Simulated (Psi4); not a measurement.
# UM06-L/def2-SVP (core potential) run of CH2NOSn (SMILES O=C=[N][SnH2])

What is the vertical doublet–quartet gap of CH2NOSn at UM06-L/def2-SVP (core potential)? 

The calculation is run with Psi4 1.11.

## 1. The molecule

CH2NOSn: 6 atoms, total charge 0, spin state doublet. SMILES: `O=C=[N][SnH2]`. Geometry: relaxed at PBE0-D4/def2-TZVP.

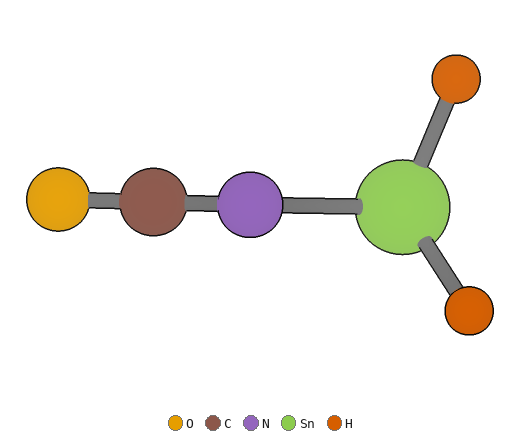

The structure, seen from a chosen angle (oxygen amber, carbon brown, nitrogen purple, tin green, hydrogen orange).

## 2. A single-point energy at UM06-L/def2-SVP (core potential)

File job.json:

```json
{
  "schema_name": "qcschema_input",
  "schema_version": 1,
  "molecule": {
    "schema_name": "qcschema_molecule",
    "schema_version": 2,
    "symbols": ["O", "C", "N", "Sn", "H", "H"],
    "geometry": [2.96743693, -4.0247387, 2.31944985, 2.02087312, -2.27012799, 1.36948452, 1.15008732, -0.41063749, 0.40761393, -2.01917236, 0.99475183, -1.22756609, -0.89686402, 2.45494321, -3.90625287, -3.14280352, 3.13505564, 0.94977635],
    "molecular_charge": 0,
    "molecular_multiplicity": 2,
    "fix_symmetry": "c1"
  },
  "driver": "energy",
  "model": {
    "method": "m06-l",
    "basis": "def2-SVP"
  },
  "keywords": {
    "reference": "uks",
    "puream": true,
    "e_convergence": 1e-09,
    "d_convergence": 1e-08,
    "scf_type": "pk",
    "dft_radial_points": 99,
    "dft_spherical_points": 590,
    "maxiter": 100
  }
}
```

Command:

```
psi4 --qcschema job.json -n 1 --memory 2200MB
```

stdout:

```text
[...]
    !!!  WARNING: ECP capability is in beta. Please check occupations closely.  !!!
[...]
  Running in c1 symmetry.
[...]
  Nuclear repulsion =  157.383907045319376
[...]
  Multiplicity = 2
[...]
  Nalpha       = 23
  Nbeta        = 22
[...]
    Number of basis functions: 78
[...]
   @UKS iter   1:  -383.28823502906749   -1.22606e+00   1.01007e-02 DIIS/ADIIS
[...]
   @UKS iter  14:  -383.57089602424895   -4.77485e-12   9.70153e-09 DIIS
[...]
   @S^2 Observed:                7.512904849E-01
[...]
    Orbital Energies [Eh]
    ---------------------
    Alpha Occupied:
       1A    -19.005546     2A    -14.185609     3A    -10.173977
       4A     -5.043711     5A     -3.398811     6A     -3.396307
       7A     -3.392718     8A     -1.050446     9A     -1.005742
      10A     -0.999915    11A     -0.997832    12A     -0.996497
      13A     -0.995373    14A     -0.868376    15A     -0.529149
      16A     -0.454188    17A     -0.419234    18A     -0.416276
      19A     -0.392780    20A     -0.328782    21A     -0.286635
      22A     -0.262380    23A     -0.200689
    Alpha Virtual:
      24A     -0.025430    25A      0.013510    26A      0.018698
[...]
  @UKS Final Energy:  -383.57089602424895
   => Energetics <=
    Nuclear Repulsion Energy =            157.3839070453193756
    One-Electron Energy =                -918.8093741899605220
    Two-Electron Energy =                 417.7186207493296024
    DFT Exchange-Correlation Energy =     -39.8640496289373658
    Empirical Dispersion Energy =           0.0000000000000000
    VV10 Nonlocal Energy =                  0.0000000000000000
    Total Energy =                       -383.5708960242489525
[...]
 Multipole Moments:
 ------------------------------------------------------------------------------------
     Multipole            Electronic (a.u.)      Nuclear  (a.u.)        Total (a.u.)
 ------------------------------------------------------------------------------------
 L = 1.  Multiply by 2.5417464519 to convert [e a0] to [Debye]
 Dipole X            :        -39.9238670           38.9273593           -0.9965077
 Dipole Y            :         29.3005555          -28.7790783            0.5214772
 Dipole Z            :        -25.1913150           24.6250062           -0.5663088
 Magnitude           :                                                    1.2592345
[...]
```

The result, in JSON:

```text
{
 "driver": "energy",
 "model": {
  "method": "m06-l",
  "basis": "def2-SVP"
 },
 "success": true,
 "return_result": -383.57089602424895,
 "properties": {
  "calcinfo_nbasis": 78,
  "calcinfo_nmo": 78,
  "calcinfo_nalpha": 23,
  "calcinfo_nbeta": 22,
  "calcinfo_natom": 6,
  "nuclear_repulsion_energy": 157.38390704531938,
  "return_energy": -383.57089602424895,
  "scf_one_electron_energy": -918.8093741899605,
  "scf_two_electron_energy": 417.7186207493296,
  "scf_xc_energy": -39.864049628937366,
  "scf_dipole_moment": [-0.9965076624853708, 0.5214771504895417, -0.5663088070661644],
  "scf_total_energy": -383.57089602424895,
  "scf_iterations": 14
 }
}
```

Wall time 30 s (1 thread of Intel Xeon Platinum 8488C (Sapphire Rapids), shared host); peak memory 1 GiB.

## 3. The quartet

File ch2nosn.inp:

```
memory 2.2 GB

molecule m {
  0 4
  O      1.570300    -2.129800     1.227400
  C      1.069400    -1.201300     0.724700
  N      0.608600    -0.217300     0.215700
  Sn    -1.068500     0.526400    -0.649600
  H     -0.474600     1.299100    -2.067100
  H     -1.663100     1.659000     0.502600
  symmetry c1
  no_reorient
  no_com
}

set {
  basis                def2-SVP
  reference            uks
  puream               true
  e_convergence        1e-09
  d_convergence        1e-08
  scf_type             pk
  dft_radial_points    99
  dft_spherical_points 590
  maxiter              100
}

result, w = energy("m06-l", return_wfn=True)
oeprop(w, "MULLIKEN_CHARGES", "MAYER_INDICES", "DIPOLE", title="M06-L")
```

Command:

```
psi4 -i ch2nosn.inp -o ch2nosn.out -n 1
```

ch2nosn.out:

```text
[...]
    !!!  WARNING: ECP capability is in beta. Please check occupations closely.  !!!
[...]
  Running in c1 symmetry.
[...]
  Nuclear repulsion =  157.383906890994979
[...]
  Multiplicity = 4
[...]
  Nalpha       = 24
  Nbeta        = 21
[...]
    Number of basis functions: 78
[...]
   @UKS iter   1:  -382.94639189097984   -9.01992e-01   1.09984e-02 DIIS/ADIIS
[...]
   @UKS iter  19:  -383.34308407420269   -6.30962e-12   9.11005e-09 DIIS
[...]
   @S^2 Observed:                3.759248507E+00
[...]
    Orbital Energies [Eh]
    ---------------------
    Alpha Occupied:
       1A    -19.074596     2A    -14.250541     3A    -10.204868
       4A     -5.027034     5A     -3.381501     6A     -3.379497
       7A     -3.377141     8A     -1.114381     9A     -0.991947
      10A     -0.986168    11A     -0.983720    12A     -0.981717
      13A     -0.980989    14A     -0.932625    15A     -0.559966
      16A     -0.509153    17A     -0.484107    18A     -0.470570
      19A     -0.417785    20A     -0.363543    21A     -0.336254
      22A     -0.328207    23A     -0.203570    24A     -0.051966
    Alpha Virtual:
      25A     -0.016944    26A      0.003553    27A      0.007436
[...]
  @UKS Final Energy:  -383.34308407420269
   => Energetics <=
    Nuclear Repulsion Energy =            157.3839068909949788
    One-Electron Energy =                -917.8600702251852681
    Two-Electron Energy =                 416.9206282640165568
    DFT Exchange-Correlation Energy =     -39.7875490040289890
    Empirical Dispersion Energy =           0.0000000000000000
    VV10 Nonlocal Energy =                  0.0000000000000000
    Total Energy =                       -383.3430840742026930
[...]
 Multipole Moments:
 ------------------------------------------------------------------------------------
     Multipole            Electronic (a.u.)      Nuclear  (a.u.)        Total (a.u.)
 ------------------------------------------------------------------------------------
 L = 1.  Multiply by 2.5417464519 to convert [e a0] to [Debye]
 Dipole X            :          4.9402958           -4.5461141            0.3941816
 Dipole Y            :         21.0788055          -21.2186008           -0.1397954
 Dipole Z            :          0.5534609           -0.3371271            0.2163338
 Magnitude           :                                                    0.4708739
[...]
  Mulliken Charges: (a.u.)
   Center  Symbol    Alpha    Beta     Spin     Total
       1     O     4.21670  3.89492  0.32177 -0.11162
       2     C     2.90476  2.83423  0.07053  0.26101
       3     N     3.87339  3.34501  0.52838 -0.21840
       4    SN    11.74362 10.15775  1.58586  0.09863
       5     H     0.62839  0.39127  0.23712 -0.01967
       6     H     0.63314  0.37680  0.25633 -0.00994
   Total alpha = 24.00000, Total beta = 21.00000, Total charge = -0.00000
  Mayer Bond Indices:
[...]
```

Wall time 39 s (1 thread of Intel Xeon Platinum 8488C (Sapphire Rapids), shared host); peak memory 1 GiB.

## 4. Summary of results

Level: UM06-L/def2-SVP (core potential).

| quantity | value |
| --- | --- |
| doublet: total energy | -383.57090 Eh |
| doublet: dipole moment | 3.20 D |
| doublet: HOMO energy (highest over α and β) | -5.46 eV |
| doublet: LUMO energy (lowest over α and β) | -4.59 eV |
| doublet: ⟨S²⟩ | 0.751 |
| quartet: total energy | -383.34308 Eh |
| quartet: dipole moment | 1.20 D |
| quartet: HOMO energy (highest over α and β) | -1.41 eV |
| quartet: ⟨S²⟩ | 3.759 |
| vertical energy of the quartet above the doublet | 6.199 eV |

In words: At this shape the quartet lies 6.20 eV (598 kJ/mol) above the doublet. Mulliken charges (quartet) run from -0.22 on N3 to +0.26 on C2.
